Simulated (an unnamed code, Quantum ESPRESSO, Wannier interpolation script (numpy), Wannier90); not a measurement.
# 2H MnSe2 monolayer: Hall conductivities by two programs, part 3 of 3

The same cell of 2H MnSe2 monolayer goes through two programs. Which numbers are robust?

unnamed code, and Quantum ESPRESSO with Wannier90; PBE, plane waves, spinors with spin–orbit coupling; Wannier interpolation.

So far. Step 7 (Interpolation on dense meshes): On the meshes from coarse to fine the spin Hall component z:xy at 100 K reads 0.002, 0.002 and 0.002 (hbar/e) e²/h. The value is small. Step 8 (Self-consistent run, Quantum ESPRESSO): The run ends ferromagnetic, in the typed pattern.

## Step 12: Sums over the zone

Level of this step: Wannier interpolation of PBE plane-wave DFT on spinors with spin-orbit coupling, PseudoDojo norm-conserving fully relativistic potentials; rigid bands, intrinsic parts; majority spin along the axis (Wannier interpolation script (numpy)).

The same sums are made on Wannier90's model.

A script takes Wannier90's subspace and gauge as they are, with no iterations of its own, and reads the exact spin matrices. Pairs of states closer than 0.02 eV are damped in the spin and orbital sums (the key broadening serves the optics alone). Meshes are rounded to multiples of the Wannier mesh, and the results are averaged over the point group, which imposes its zeros and equalities. The cell holds 16.4 Å along the normal, vacuum included. Logs give S/cm of that cell; tables and results give the sheet's conductance, and components with a current or field along the normal have no meaning. The axis is that of the majority spin, which the programs print as a positive magnetization.

The input, berry.in:

```
seed = w
model = wannier90
reduce_mesh = true
fermi_energy = 1.15397
temperature = 100
threads = 4
electrons = 19
moments = -0.000 -0.000 2.472  0.000 -0.000 -0.136  -0.000 0.000 -0.136
meshes = 55 55 1  120 120 1  180 180 1
outer_window = -13.94 21.83
frozen_window = -13.94 4.15
broadening = 0.1
plane = -0.5 -0.5 -0.0  1 0 0  0 1 0
plane_points = 61
node_window = 0.2
node_mesh = 14
```

Run with:

```bash
> python berry.py berry.in
```

What it wrote:

```text
Wannier interpolation of Berry-phase quantities

 bands 94, functions 28, k-points 25 (5 5 1), neighbours 8
 states in the outer window: 76 to 93; frozen: 26 to 26
 subspace: Omega_I = 28.6594 A^2 [...]; least singular value of the projections 3.88e-01; [...]; share on the trial orbitals 0.9659
 total spread 39.0314 A^2
   n      centre (A)                     spread (A^2)
   1    0.0000    0.0000    8.1750     2.1346
   2    0.0000    0.0000    8.1750     2.2701
   3    0.0000    0.0000    8.1750     0.6642
   4    0.0000    0.0000    8.1750     0.9370
   5    0.0000   -0.0046    8.1750     0.6401
   6    0.0000   -0.0080    8.1750     0.7720
[...]
sums are averaged over 12 operations of the point group (6 with time reversal)
 Fermi level of the model for 19 electrons at 100 K: 1.1442 eV (-10 meV from the typed one)
 model ready after 1 s

 anomalous Hall conductivity at the Fermi level (S/cm)
   mesh            T = 0: yz          zx          xy    |  T: yz          zx          xy       seconds   points summed
   55   55    1          0.0         0.0       -35.4  |         0.0         0.0       -34.9       1.0      3025
  120  120    1          0.0         0.0       -35.2  |         0.0         0.0       -34.3       1.0      2725
  180  180    1          0.0         0.0       -34.2  |         0.0         0.0       -34.3       1.9      5875
 mesh 55 55 1: spin Hall z:xy x:yz y:zx       0.7       0.8       0.3; orbital     307.8    -189.6      22.8; Nernst   0.000   0.000   0.041
 mesh 120 120 1: spin Hall z:xy x:yz y:zx       0.3       0.8       0.3; orbital     306.9    -189.0      23.1; Nernst   0.000   0.000   0.044
 mesh 180 180 1: spin Hall z:xy x:yz y:zx       0.3       0.7       0.3; orbital     307.1    -188.5      23.0; Nernst   0.000   0.000   0.039
 largest part removed by the averaging on the shifted mesh 55 55 1 (noise of model and mesh): ahc 0, shc 0, ohc 1

 at the Fermi level, T = 100 K: states below 18.999, density of states 2.684 /eV a cell
 anomalous Nernst conductivity yz zx xy (A/(m K)):     0.000     0.000     0.039
 plasma energies xx yy zz (eV):    2.253    2.253    0.000
 spin moment of the model (muB):    0.000    0.000    2.253
 orbital moment about the atoms (muB):   0.0000   0.0000   0.0902
 spin Hall conductivity ((hbar/e) S/cm); rows current, columns field
   x         0.0        0.0        0.0
             0.0        0.0        0.7
             0.0       -0.3        0.0
   y         0.0        0.0       -0.7
             0.0        0.0        0.0
             0.3        0.0        0.0
   z         0.0        0.3        0.0
            -0.3        0.0        0.0
             0.0        0.0        0.0
 orbital (atom-centred) Hall conductivity ((hbar/e) S/cm); rows current, columns field
   x         0.0        0.0        0.0
             0.0        0.0     -188.5
             0.0      -23.0        0.0
   y         0.0        0.0      188.5
             0.0        0.0        0.0
            23.0        0.0        0.0
   z         0.0      307.1        0.0
          -307.1        0.0        0.0
             0.0        0.0        0.0
[...]
curvature map on 61 x 61 points: largest |Omega| x y z (A^2)        0.0        0.0        6.6

 touching points of neighbouring bands within 0.2 eV: 14 found (0 s; the search isn't exhaustive)
    k (fractional)              lower band  E-EF (eV)  Chern number
  -0.0611   0.2964   0.0000       19       0.018 line or unresolved
   0.2964  -0.0611   0.0000       19       0.018 line or unresolved
   0.1539  -0.2772   0.0000       19       0.115 line or unresolved
  -0.2772   0.1540   0.0000       19       0.115 line or unresolved
  -0.1365  -0.1321   0.0000       20       0.175 line or unresolved
  -0.1123   0.2703   0.0000       20       0.169 line or unresolved
   0.2703  -0.1125   0.0000       20       0.169 line or unresolved
  -0.2701   0.1560   0.0000       20       0.180 line or unresolved
   0.1560  -0.2701   0.0000       20       0.180 line or unresolved
   0.2363   0.0654   0.0000       19      -0.014 line or unresolved
   0.0654   0.2363   0.0000       19      -0.014 line or unresolved
   0.3076  -0.2699   0.0000       19      -0.061 line or unresolved
  -0.2699   0.3076   0.0000       19      -0.061 line or unresolved
   0.1341   0.1363   0.0000       20       0.171 line or unresolved

 done after 7 s
```

The job ended after 7.2 s (4 threads of Arm Neoverse V2, shared host; peak memory 0.19 GiB; 20 s of CPU time).

The model follows the run's bands within 1.5 eV of the Fermi energy to 18 meV r.m.s. and 62 meV at worst, inside the 50 and 400 meV that were set as limits.

On the meshes from coarse to fine the Hall conductance at 100 K reads -0.147, -0.145 and -0.145 e²/h. The last step changes it by under 1 %, so at the Fermi energy the sum has settled for this model.

On the meshes from coarse to fine the spin Hall component z:xy at 100 K reads 0.003, 0.001 and 0.001 (hbar/e) e²/h. The value is small.

## Step 13: The two chains compared

Potentials: norm-conserving in the unnamed code, norm-conserving in Quantum ESPRESSO (the same PseudoDojo files). Cutoffs 1040 and 1115.7 eV, self-consistent meshes 7×7×1 and 7×7×1, smearing 0.05 and 0.05 eV.

```
                                              quantity  unnamed  Quantum ESPRESSO
                          Hall conductivity, xy (e²/h)   -0.144            -0.145
                spin Hall conductivity ((hbar/e) e²/h)    0.002             0.001
miss along the path near the Fermi energy, r.m.s. (eV)  0.01566            0.0177
```

The runs together. Anomalous Hall conductivity against shift of the Fermi energy, zero at the neutral filling:

```
shift of the Fermi energy (eV)  unnamed (e²/h)  Quantum ESPRESSO (e²/h)
                         -1.50         -0.203                   -0.109
                         -1.25          0.533                    0.674
                         -1.00          0.019                     0.03
                         -0.75         -0.038                   -0.019
                         -0.50          0.022                    0.019
                         -0.25         -0.029                   -0.016
                          0.00         -0.144                   -0.145
                          0.25           0.04                    0.057
                          0.50         -0.281                   -0.293
                          0.75         -0.445                   -0.473
                          1.00         -0.696                   -0.715
                          1.25         -0.249                   -0.289
                          1.50          0.528                     0.25
```

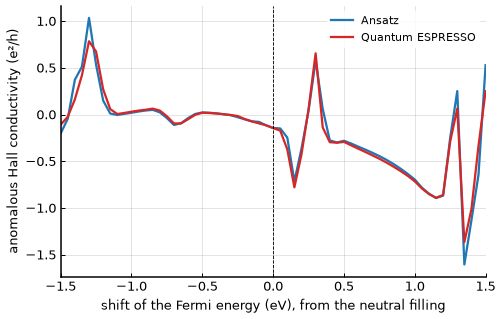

Anomalous Hall conductivity, plotted against shift of the Fermi energy.

## Step 14: A check by hand

The log gives -34.3 S/cm for a cell 16.35 Å high. A sheet's conductance is that value times the height: -34.3 S/cm × 16.35×10⁻⁸ cm = -0.560×10⁻⁵ S. One quantum is e²/h = 3.874×10⁻⁵ S, so the sheet carries -0.145 e²/h, whatever the vacuum.

## Step 15: Summary of results

| Quantity | Value |
| --- | --- |
| Hall conductivity, xy, the unnamed code | -0.144 e²/h |
| Hall conductivity, xy, Quantum ESPRESSO | -0.145 e²/h |
| spin Hall conductivity, the unnamed code | 0.002 (hbar/e) e²/h |
| spin Hall conductivity, Quantum ESPRESSO | 0.001 (hbar/e) e²/h |

The Hall conductivities, -0.144 and -0.145, differ by 0.69 % of the larger, which lies inside the last mesh step of the sums (0.033), so no difference between the programs is shown. At the Fermi energy the spin Hall values are small in both programs, 0.002 and 0.001. In doubt for the unnamed code: the Hall value (not converged in the mesh) and the spin Hall value (on the coarsest mesh the averaging over the point group removed a part that isn't small against it). A shift of the Fermi energy by ±0.1 eV moves the largest component of the unnamed-code model between -0.247 and -0.079 e²/h, so doping, disorder or another functional can change it much. Over the scan the two curves (xy) lie furthest apart at a shift of 1.45 eV (-0.643 against -0.333), which is 19 % of the larger curve's peak. Both models are summed by one script on like meshes, so this tests the states and the Wannier functions, not the sum. The spin operators differ too: projected for the unnamed code, exact for Quantum ESPRESSO. The self-consistent runs give net moments of 2.22 and 2.22 μB a cell. In the results only the spin Hall component with the spin along the moments is given; where spin–orbit splittings are small, it also hangs on the damping of close pairs (0.02 eV here). Only the intrinsic part is computed; wherever there are carriers, scattering adds side-jump and skew parts of either sign. The typed magnetic state was kept; it was not shown to be the lowest, and a real sample may order otherwise.

[Logs and program files are shortened in this print: banners, set-up blocks, solver, clock and traceback lines can be left out without a mark of their own.]

[Logs are printed without paths, hosts, clocks, repeated set-up lines and the standing remarks that a program may print on its own settings, such as how far it seeks lower states.]

[Hosts, paths, dates, database ids (printed as entryN), source tags and the programs' standing remarks are cut or masked in the printed files.]

[Where a cell is said to come from a database of computed structures, the database is the Materials Project.]

[Lattice constants of own cells that a recipe calls measured were typed without a cited source.]

[This study's Quantum ESPRESSO runs used version 7.5.]
